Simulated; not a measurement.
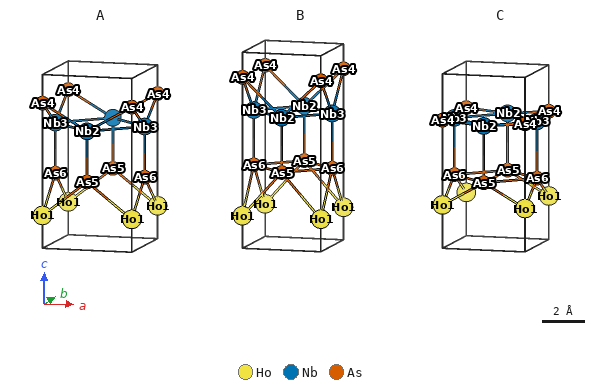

3 geometries from one relaxation of a crystal of HoNb$_{2}$As$_{3}$ (a generated structure, set up in P4mm) (coarse preliminary run), in shuffled order. A ball-and-stick model of the cell of the calculation, seen slightly off an axis.

Theory: DFT PBE, scalar-relativistic, plane waves, PAW; 4f electrons in the core of a trivalent norm-conserving potential. (plane-wave cutoff 690 eV; k-point mesh 4 × 4 × 2; occupations gaussian; smearing width 0.1 eV; no spin polarisation; cell and atoms relaxed; force threshold 0.04 eV/Å; at most 70 steps)

Question: Order the frames from highest to lowest energy.

Answer: C, A, B. They are steps 0, 5, 14, at +2328 meV per atom, +173 meV per atom relative to the last. The atom that moves furthest relative to the cell is As4 (1.31 Å along +c). By element the largest moves are As 1.31 Å, Ho 0.78 Å, Nb 0.35 Å. Cell: a = b 4.101 → 3.895 Å (−5.0 %), c 8.425 → 9.467 Å (+12.4 %). Volume +1.3 %. Near-neighbour distances that change, for instance: Ho1–As4 4.334 → 2.781 Å, Nb2–As4 2.059 → 2.701 Å, Ho1–As5 2.355 → 2.915 Å, Nb2–Nb3 2.900 → 2.754 Å. New bonds form, among them: Ho1–As4 (4.33 → 2.78 Å). Among the angles between lasting bonds that change: Nb2–As4–Nb2 169.3° → 92.3°, As5–Ho1–As5 121.1° → 83.8°, Nb2–As4–Nb3 89.5° → 61.3°. The space group stays P4mm (No. 99). Over 12 accepted moves (14 points after the start) the energy falls by 2328 meV per atom. Largest force component: 9.7 eV/Å at the start, 0.014 eV/Å at the end. The pressure goes from 51.14 to 0.03 GPa. The line search rejected the trial step at point 10 of the run. At 1 point the geometry stayed and the basis and grid were re-selected for the new cell (energy shift of 0.4 meV per atom at most each time). Cost: 4.4 min on 1 thread of Intel(R) Xeon(R) Processor @ 2.70GHz, on a shared host, peak memory 0.54 GiB.

Limits of the set-up: the k-point mesh is coarse for a cell with partly filled bands.
